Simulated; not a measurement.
# Geometry relaxation, with input and output: Si3H7

- system: Si3H7, multiplicity 2
- method: PBE0/def2-SVP, UKS

Figures and captions count atoms from 1; the log counts them from 0 in places.

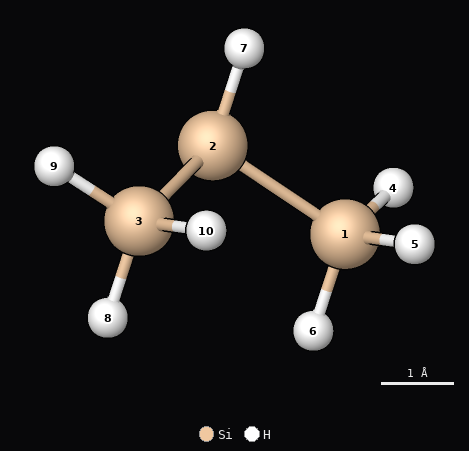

The input geometry (ball-and-stick view, seen at a tilt; atoms are numbered from 1 in the order of the input). Bond lengths as drawn: H–Si 1.49 Å and Si–Si 2.34 Å.

Results in brief:

```csv
quantity,value
outcome,converged
total energy,−871.980742 hartree
basis functions,89
largest force,0.004 eV/Å
⟨S²⟩,0.755
SCF solution under orbital rotations,stable
dipole moment,0.09 D
hardware,"8 threads of Arm Neoverse V2, 24 GiB of memory available, shared host"
wall time,8.7 s (CPU time 58 s)
peak memory,0.25 GiB
```

The input:
```yaml
crystal:
  periodic: [false, false, false]
  atoms:
    - {symbol: Si, position_ang: [-1.586600, 0.449770, -1.468220]}
    - {symbol: Si, position_ang: [-0.437700, -0.033320, 0.509060]}
    - {symbol: Si, position_ang: [1.124000, 1.651140, 0.941090]}
    - {symbol: H, position_ang: [-2.588800, -0.607930, -1.768740]}
    - {symbol: H, position_ang: [-2.287510, 1.758070, -1.365710]}
    - {symbol: H, position_ang: [-0.615640, 0.517850, -2.593590]}
    - {symbol: H, position_ang: [-1.409520, -0.107160, 1.639330]}
    - {symbol: H, position_ang: [2.091010, 1.722300, -0.187470]}
    - {symbol: H, position_ang: [1.875310, 1.366450, 2.193260]}
    - {symbol: H, position_ang: [0.452630, 2.971990, 1.075490]}
basis:
  gaussian:
    orbitals: def2-SVP
magnetization:
  spin_polarized: true
  initial_magnetization: 1
relax: {}
hamiltonian:
  xc: pbe0
```

Launched with:
```bash
dft run in.yaml --threads 8 --pin off --max-ram 17400MiB --events-out events.jsonl --progress --plain --runs-dir runs
```

What the program printed:
```
The last accepted step is kept in runs//last_step.txt (removed where the run ends without a failure and the disk answers)
Functional definition: PBE0
  name "PBE0"
  parameter a = 0.25
  parameter kappa = 0.804
  parameter beta = 0.06672455060314922
  exchange = (1 - a)*pbe_x(kappa = kappa, mu = beta*pi^2/3) + a*exact_x
  correlation = pbe_c(beta = beta)
910 factors; integrals over basis functions are off by at most 1.9e-4 eV
mean field evaluation 1: about -23727.2872 eV, gradient 7.1e0 eV
mean field evaluation 2: about -23727.6563 eV, gradient 3.5e0 eV
mean field evaluation 4: about -23727.7680 eV, gradient 1.6e-1 eV
mean field evaluation 8: about -23727.7667 eV, gradient 6.3e-3 eV
mean field -23727.76668837 eV, -871.9793425398 hartree, gradient 2.8e-5 eV, S^2 0.753912; 0 other end points of the search recorded, 0 dependent functions left out
the calculation of the forces begins
reference -23727.76671812 eV, -871.9793436331 hartree; 25, 24 occupied and 64, 65 virtual orbitals, 910 factors
relax step   1: F+E_penalty+E_count = -23727.76668837 eV  Δ(F+E_penalty+E_count) = +0.000e0 eV  max|allowed force component| = 3.003e-1 eV/Å  Δτ_max = 0.0000 Å  (24 SCF iters, accepted)
these checks for a lower state are left out or cut short: starts, cluster_reference, orbital_swaps, neighbouring_geometries, increment
910 factors; integrals over basis functions are off by at most 2.0e-4 eV
mean field evaluation 16: about -23727.7846 eV, gradient 2.8e-2 eV
mean field -23727.78276566 eV, -871.9799333692 hartree, gradient 4.4e-5 eV, S^2 0.754353; 0 other end points of the search recorded, 0 dependent functions left out
the calculation of the forces begins
reference -23727.78279557 eV, -871.9799344682 hartree; 25, 24 occupied and 64, 65 virtual orbitals, 910 factors
relax step   2: F+E_penalty+E_count = -23727.78276566 eV  Δ(F+E_penalty+E_count) = -1.608e-2 eV  max|allowed force component| = 1.375e-1 eV/Å  Δτ_max = 0.0854 Å  (24 SCF iters, accepted)
these checks for a lower state are left out or cut short: starts, cluster_reference, orbital_swaps, neighbouring_geometries, increment
910 factors; integrals over basis functions are off by at most 2.0e-4 eV
mean field -23727.79298500 eV, -871.9803089229 hartree, gradient 1.8e-5 eV, S^2 0.754244; 0 other end points of the search recorded, 0 dependent functions left out
the calculation of the forces begins
reference -23727.79301489 eV, -871.9803100214 hartree; 25, 24 occupied and 64, 65 virtual orbitals, 910 factors
relax step   3: F+E_penalty+E_count = -23727.79298500 eV  Δ(F+E_penalty+E_count) = -1.022e-2 eV  max|allowed force component| = 5.991e-2 eV/Å  Δτ_max = 0.0292 Å  (24 SCF iters, accepted)
these checks for a lower state are left out or cut short: starts, cluster_reference, orbital_swaps, neighbouring_geometries, increment
910 factors; integrals over basis functions are off by at most 2.0e-4 eV
mean field -23727.80139196 eV, -871.9806178732 hartree, gradient 7.0e-5 eV, S^2 0.754453; 0 other end points of the search recorded, 0 dependent functions left out
the calculation of the forces begins
reference -23727.80142220 eV, -871.9806189844 hartree; 25, 24 occupied and 64, 65 virtual orbitals, 910 factors
relax step   4: F+E_penalty+E_count = -23727.80139196 eV  Δ(F+E_penalty+E_count) = -8.407e-3 eV  max|allowed force component| = 4.618e-2 eV/Å  Δτ_max = 0.0953 Å  (23 SCF iters, accepted)
these checks for a lower state are left out or cut short: starts, cluster_reference, orbital_swaps, neighbouring_geometries, increment
910 factors; integrals over basis functions are off by at most 2.1e-4 eV
mean field evaluation 32: about -23727.8036 eV, gradient 1.5e-2 eV
mean field -23727.80362550 eV, -871.9806999541 hartree, gradient 1.3e-5 eV, S^2 0.754475; 0 other end points of the search recorded, 0 dependent functions left out
the calculation of the forces begins
reference -23727.80365575 eV, -871.9807010659 hartree; 25, 24 occupied and 64, 65 virtual orbitals, 910 factors
relax step   5: F+E_penalty+E_count = -23727.80362550 eV  Δ(F+E_penalty+E_count) = -2.234e-3 eV  max|allowed force component| = 1.542e-2 eV/Å  Δτ_max = 0.0660 Å  (23 SCF iters, accepted)
these checks for a lower state are left out or cut short: starts, cluster_reference, orbital_swaps, neighbouring_geometries, increment
910 factors; integrals over basis functions are off by at most 2.1e-4 eV
mean field -23727.80442404 eV, -871.9807292998 hartree, gradient 2.0e-5 eV, S^2 0.754527; 0 other end points of the search recorded, 0 dependent functions left out
the calculation of the forces begins
reference -23727.80445426 eV, -871.9807304105 hartree; 25, 24 occupied and 64, 65 virtual orbitals, 910 factors
relax step   6: F+E_penalty+E_count = -23727.80442404 eV  Δ(F+E_penalty+E_count) = -7.985e-4 eV  max|allowed force component| = 3.901e-2 eV/Å  Δτ_max = 0.0777 Å  (23 SCF iters, accepted)
these checks for a lower state are left out or cut short: starts, cluster_reference, orbital_swaps, neighbouring_geometries, increment
910 factors; integrals over basis functions are off by at most 2.1e-4 eV
mean field -23727.80461606 eV, -871.9807363565 hartree, gradient 1.2e-5 eV, S^2 0.754529; 0 other end points of the search recorded, 0 dependent functions left out
the calculation of the forces begins
reference -23727.80464627 eV, -871.9807374667 hartree; 25, 24 occupied and 64, 65 virtual orbitals, 910 factors
relax step   7: F+E_penalty+E_count = -23727.80461606 eV  Δ(F+E_penalty+E_count) = -1.920e-4 eV  max|allowed force component| = 2.046e-2 eV/Å  Δτ_max = 0.0058 Å  (22 SCF iters, accepted)
these checks for a lower state are left out or cut short: starts, cluster_reference, orbital_swaps, neighbouring_geometries, increment
910 factors; integrals over basis functions are off by at most 2.1e-4 eV
mean field -23727.80470984 eV, -871.9807398029 hartree, gradient 1.2e-5 eV, S^2 0.754532; 0 other end points of the search recorded, 0 dependent functions left out
the calculation of the forces begins
reference -23727.80474002 eV, -871.9807409120 hartree; 25, 24 occupied and 64, 65 virtual orbitals, 910 factors
relax step   8: F+E_penalty+E_count = -23727.80470984 eV  Δ(F+E_penalty+E_count) = -9.378e-5 eV  max|allowed force component| = 4.729e-3 eV/Å  Δτ_max = 0.0092 Å  (22 SCF iters, accepted)
these checks for a lower state are left out or cut short: starts, cluster_reference, orbital_swaps, neighbouring_geometries, increment
910 factors; integrals over basis functions are off by at most 2.1e-4 eV
mean field -23727.80472781 eV, -871.9807404632 hartree, gradient 9.4e-6 eV, S^2 0.754553; 0 other end points of the search recorded, 0 dependent functions left out
the calculation of the forces begins
reference -23727.80475796 eV, -871.9807415713 hartree; 25, 24 occupied and 64, 65 virtual orbitals, 910 factors
relax step   9: F+E_penalty+E_count = -23727.80472781 eV  Δ(F+E_penalty+E_count) = -1.797e-5 eV  max|allowed force component| = 8.610e-3 eV/Å  Δτ_max = 0.0170 Å  (22 SCF iters, accepted)
these checks for a lower state are left out or cut short: starts, cluster_reference, orbital_swaps, neighbouring_geometries, increment
910 factors; integrals over basis functions are off by at most 2.1e-4 eV
mean field -23727.80475206 eV, -871.9807413546 hartree, gradient 1.2e-5 eV, S^2 0.754550; 0 other end points of the search recorded, 0 dependent functions left out
the calculation of the forces begins
reference -23727.80478219 eV, -871.9807424616 hartree; 25, 24 occupied and 64, 65 virtual orbitals, 910 factors
relax step  10: F+E_penalty+E_count = -23727.80475206 eV  Δ(F+E_penalty+E_count) = -2.426e-5 eV  max|allowed force component| = 4.023e-3 eV/Å  Δτ_max = 0.0105 Å  (22 SCF iters, accepted)
910 factors; integrals over basis functions are off by at most 2.1e-4 eV
mean field evaluation 64: about -23727.8070 eV, gradient 7.7e-3 eV
```

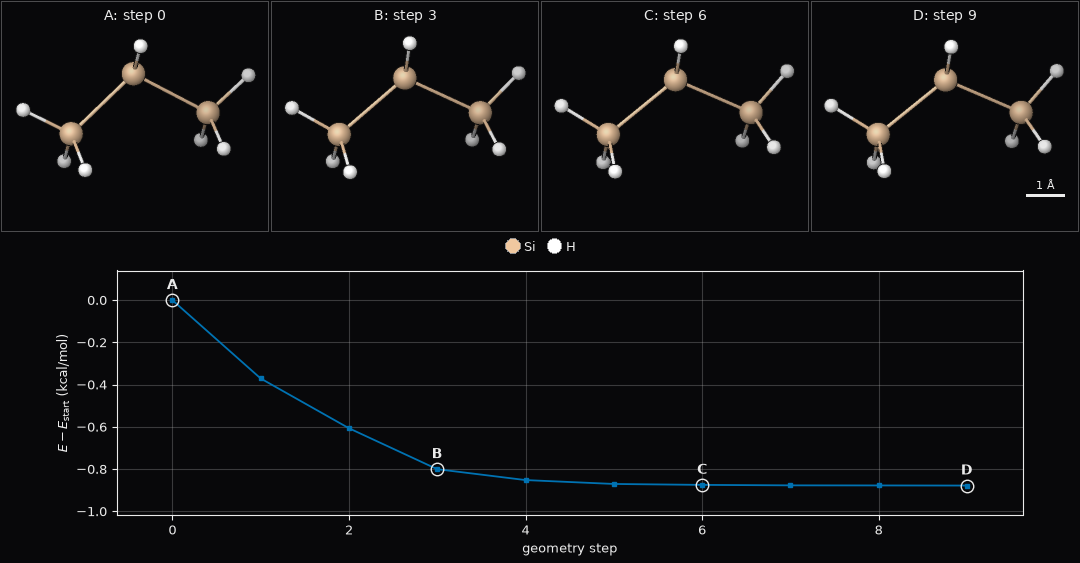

Frames of the relaxation (ball-and-stick view, seen at a tilt) above the curves, on which the letters mark them (the first geometry is step 0 here and step 1 in the log).

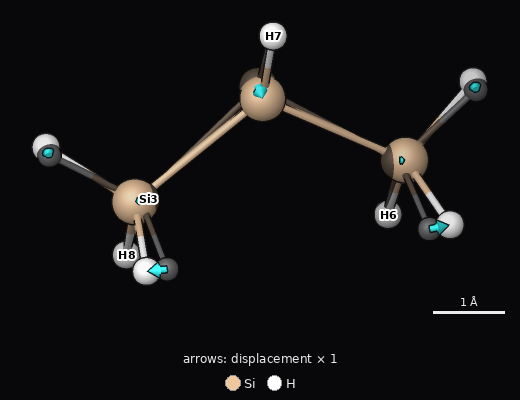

Start (faint) and end (solid) with the displacements as teal arrows, at true length (ball-and-stick view, seen at a tilt). The two geometries are laid on each other by the best rigid fit. The energy falls by 0.88 kcal/mol in 9 geometry steps. Largest force component: 0.3 eV/Å at the start, 0.004 eV/Å at the end. The largest moves after the best rigid fit, 0.30 Å, are those of H5 and H10. Largest moves by element: H 0.30 Å, Si 0.23 Å. Distances before and after: Si1–H5 1.488 → 1.498 Å, Si1–H4 1.488 → 1.495 Å. Among the angles that change: Si1–Si2–Si3 109.6° → 117.5°, Si1–Si2–H7 109.3° → 113.2°. (Atoms are counted from 1 in the order of the input.)

```
mean field -23727.80475206 eV, -871.9807413546 hartree, gradient 1.2e-5 eV, S^2 0.754550; 1 other end points of the search recorded, 0 dependent functions left out
the calculation of the forces begins
reference -23727.80478219 eV, -871.9807424616 hartree; 25, 24 occupied and 64, 65 virtual orbitals, 910 factors
Total energy: -23727.80478219 eV, -871.9807424616 hartree
Atom 0 at    -1.646986     0.428807    -1.523673 Å, force     0.002906     0.001722    -0.000939 eV/Å
Atom 1 at    -0.529924     0.174707     0.509044 Å, force    -0.001047    -0.001367     0.002360 eV/Å
Atom 2 at     1.183668     1.682933     0.991955 Å, force     0.000039     0.000222    -0.004023 eV/Å
Atom 3 at    -2.510601    -0.763779    -1.782255 Å, force     0.000417    -0.000962     0.001419 eV/Å
Atom 4 at    -2.510652     1.652644    -1.544329 Å, force    -0.000585     0.001412     0.000425 eV/Å
Atom 5 at    -0.634144     0.545142    -2.617171 Å, force     0.000328     0.000018     0.000677 eV/Å
Atom 6 at    -1.452799    -0.061560     1.665447 Å, force     0.000189    -0.000583    -0.000293 eV/Å
Atom 7 at     2.101849     1.759573    -0.185408 Å, force    -0.000357    -0.000218    -0.000107 eV/Å
Atom 8 at     1.954782     1.212851     2.183317 Å, force    -0.000879    -0.001555     0.000429 eV/Å
Atom 9 at     0.661986     3.057841     1.277572 Å, force    -0.001010     0.001312     0.000053 eV/Å
Dipole moment:    -0.011057     0.014402     0.005261 e Å
```

Trajectory as extended XYZ (Å, eV, eV/Å), 10 frames, from step=1 to step=10:
```
10
Properties=species:S:1:pos:R:3:forces:R:3 step=1 energy=-23727.76669
Si   -1.5866    0.4498   -1.4682    0.0816  -0.2287   0.0060
Si   -0.4377   -0.0333    0.5091   -0.0490   0.3003  -0.0947
Si    1.1240    1.6511    0.9411    0.0960  -0.2222   0.0187
H    -2.5888   -0.6079   -1.7687   -0.1084  -0.0849  -0.0341
H    -2.2875    1.7581   -1.3657   -0.0822   0.1686   0.0346
H    -0.6156    0.5179   -2.5936    0.0880   0.0251  -0.1073
H    -1.4095   -0.1072    1.6393   -0.0739  -0.1334   0.1497
H     2.0910    1.7223   -0.1875    0.0841   0.0236  -0.1110
H     1.8753    1.3664    2.1933    0.0695  -0.0062   0.1236
H     0.4526    2.9720    1.0755   -0.1057   0.1579   0.0144
10
Properties=species:S:1:pos:R:3:forces:R:3 step=2 energy=-23727.78277
Si   -1.6134    0.4222   -1.5039    0.0558   0.0726   0.1170
Si   -0.4727    0.0446    0.5096    0.0306  -0.0724   0.0017
Si    1.1685    1.6551    0.9687   -0.1375  -0.0131  -0.0547
H    -2.6257   -0.6324   -1.8094    0.0151  -0.0420   0.0513
H    -2.3140    1.7382   -1.3831   -0.0683   0.0445  -0.0800
H    -0.6402    0.5060   -2.6340    0.0286  -0.0085   0.0022
H    -1.4181   -0.1384    1.6645    0.0492   0.0025  -0.0565
H     2.1327    1.7397   -0.1690    0.0018  -0.0203  -0.0218
H     1.9229    1.3795    2.2277   -0.0274  -0.0609   0.0136
H     0.4773    2.9747    1.1034    0.0522   0.0978   0.0271
10
Properties=species:S:1:pos:R:3:forces:R:3 step=3 energy=-23727.79299
Si   -1.6095    0.4346   -1.4959    0.0025   0.0220   0.0560
Si   -0.4675    0.0344    0.5089   -0.0095   0.0525  -0.0154
Si    1.1558    1.6601    0.9619   -0.0599  -0.0058   0.0006
H    -2.6120   -0.6356   -1.7838    0.0147  -0.0160   0.0118
H    -2.3257    1.7480   -1.4068   -0.0198  -0.0022  -0.0335
H    -0.6298    0.5096   -2.6224    0.0080  -0.0123   0.0045
H    -1.4103   -0.1530    1.6631    0.0350  -0.0193  -0.0298
H     2.1207    1.7333   -0.1774    0.0015  -0.0153  -0.0014
H     1.9013    1.3607    2.2220   -0.0037  -0.0241  -0.0044
H     0.4942    2.9972    1.1052    0.0311   0.0204   0.0116
10
Properties=species:S:1:pos:R:3:forces:R:3 step=4 energy=-23727.80139
Si   -1.6320    0.4440   -1.5061    0.0058  -0.0059   0.0248
Si   -0.4888    0.1003    0.4999    0.0432  -0.0046  -0.0462
Si    1.1609    1.6817    0.9762   -0.0197  -0.0172   0.0023
H    -2.5950   -0.6705   -1.7609    0.0032   0.0024  -0.0005
H    -2.3865    1.7378   -1.4795   -0.0192  -0.0010  -0.0228
H    -0.6366    0.4999   -2.6204   -0.0068   0.0015  -0.0027
H    -1.3887   -0.1925    1.6584   -0.0286   0.0018   0.0312
H     2.1236    1.7275   -0.1668    0.0019   0.0053   0.0050
H     1.8959    1.3161    2.2254   -0.0007   0.0008  -0.0039
H     0.5644    3.0450    1.1482    0.0210   0.0168   0.0128
10
Properties=species:S:1:pos:R:3:forces:R:3 step=5 energy=-23727.80363
Si   -1.6395    0.4388   -1.5127    0.0002  -0.0009   0.0000
Si   -0.5017    0.1253    0.5019    0.0078   0.0140  -0.0154
Si    1.1692    1.6834    0.9836    0.0004  -0.0008   0.0001
H    -2.5682   -0.7043   -1.7681    0.0024  -0.0054   0.0045
H    -2.4361    1.7077   -1.5109   -0.0036  -0.0019   0.0005
H    -0.6396    0.5135   -2.6219    0.0002  -0.0002   0.0031
H    -1.4095   -0.1508    1.6612   -0.0036   0.0042   0.0016
H     2.1192    1.7401   -0.1697   -0.0025  -0.0015   0.0007
H     1.9170    1.2800    2.2134   -0.0016  -0.0073   0.0009
H     0.6064    3.0554    1.1978    0.0004  -0.0002   0.0039
10
Properties=species:S:1:pos:R:3:forces:R:3 step=6 energy=-23727.80442
Si   -1.6486    0.4332   -1.5235   -0.0205  -0.0022   0.0022
Si   -0.5186    0.1644    0.5015   -0.0209   0.0150   0.0154
Si    1.1815    1.6873    0.9917   -0.0011   0.0064   0.0199
H    -2.5303   -0.7508   -1.7701    0.0162   0.0264   0.0002
H    -2.4966    1.6708   -1.5431    0.0246  -0.0341   0.0026
H    -0.6401    0.5308   -2.6235   -0.0108   0.0026   0.0028
H    -1.4348   -0.0933    1.6606    0.0155   0.0054  -0.0196
H     2.1134    1.7547   -0.1760   -0.0037   0.0054   0.0089
H     1.9390    1.2267    2.1976   -0.0119   0.0139  -0.0245
H     0.6522    3.0654    1.2593    0.0126  -0.0390  -0.0080
10
Properties=species:S:1:pos:R:3:forces:R:3 step=7 energy=-23727.80462
Si   -1.6470    0.4323   -1.5224   -0.0202   0.0000  -0.0084
Si   -0.5183    0.1623    0.5021   -0.0072   0.0057   0.0060
Si    1.1808    1.6854    0.9910    0.0077   0.0120   0.0157
H    -2.5319   -0.7479   -1.7713    0.0098   0.0124   0.0028
H    -2.4920    1.6708   -1.5395    0.0122  -0.0170   0.0039
H    -0.6424    0.5307   -2.6253   -0.0001   0.0007   0.0043
H    -1.4346   -0.0928    1.6606    0.0059   0.0030  -0.0088
H     2.1149    1.7559   -0.1744   -0.0038  -0.0009   0.0007
H     1.9386    1.2303    2.1977   -0.0082   0.0045  -0.0129
H     0.6490    3.0620    1.2559    0.0039  -0.0205  -0.0035
10
Properties=species:S:1:pos:R:3:forces:R:3 step=8 energy=-23727.80471
Si   -1.6469    0.4314   -1.5225    0.0047  -0.0003   0.0029
Si   -0.5211    0.1647    0.5041   -0.0007   0.0031  -0.0008
Si    1.1814    1.6846    0.9911   -0.0022  -0.0034  -0.0036
H    -2.5267   -0.7505   -1.7745   -0.0005  -0.0018  -0.0006
H    -2.4946    1.6664   -1.5386   -0.0016   0.0010   0.0003
H    -0.6393    0.5347   -2.6221    0.0001   0.0003  -0.0003
H    -1.4391   -0.0848    1.6616   -0.0006   0.0004   0.0004
H     2.1106    1.7563   -0.1779    0.0002   0.0002  -0.0002
H     1.9424    1.2273    2.1937    0.0013  -0.0009   0.0010
H     0.6504    3.0593    1.2598   -0.0008   0.0013   0.0010
10
Properties=species:S:1:pos:R:3:forces:R:3 step=9 energy=-23727.80473
Si   -1.6462    0.4301   -1.5237   -0.0010  -0.0008   0.0083
Si   -0.5281    0.1721    0.5083    0.0077  -0.0003  -0.0086
Si    1.1831    1.6836    0.9907   -0.0069  -0.0035   0.0028
H    -2.5156   -0.7591   -1.7784   -0.0014  -0.0018  -0.0022
H    -2.5046    1.6576   -1.5421   -0.0015   0.0021  -0.0021
H    -0.6362    0.5415   -2.6203    0.0019   0.0000   0.0035
H    -1.4485   -0.0712    1.6653    0.0007   0.0033  -0.0025
H     2.1062    1.7592   -0.1829   -0.0031  -0.0022  -0.0010
H     1.9494    1.2172    2.1865    0.0027   0.0001   0.0016
H     0.6576    3.0582    1.2710    0.0010   0.0032   0.0001
10
Properties=species:S:1:pos:R:3:forces:R:3 step=10 energy=-23727.80475
Si   -1.6470    0.4288   -1.5237    0.0029   0.0017  -0.0009
Si   -0.5299    0.1747    0.5090   -0.0010  -0.0014   0.0024
Si    1.1837    1.6829    0.9920    0.0000   0.0002  -0.0040
H    -2.5106   -0.7638   -1.7823    0.0004  -0.0010   0.0014
H    -2.5107    1.6526   -1.5443   -0.0006   0.0014   0.0004
H    -0.6341    0.5451   -2.6172    0.0003   0.0000   0.0007
H    -1.4528   -0.0616    1.6654    0.0002  -0.0006  -0.0003
H     2.1018    1.7596   -0.1854   -0.0004  -0.0002  -0.0001
H     1.9548    1.2129    2.1833   -0.0009  -0.0016   0.0004
H     0.6620    3.0578    1.2776   -0.0010   0.0013   0.0001
```
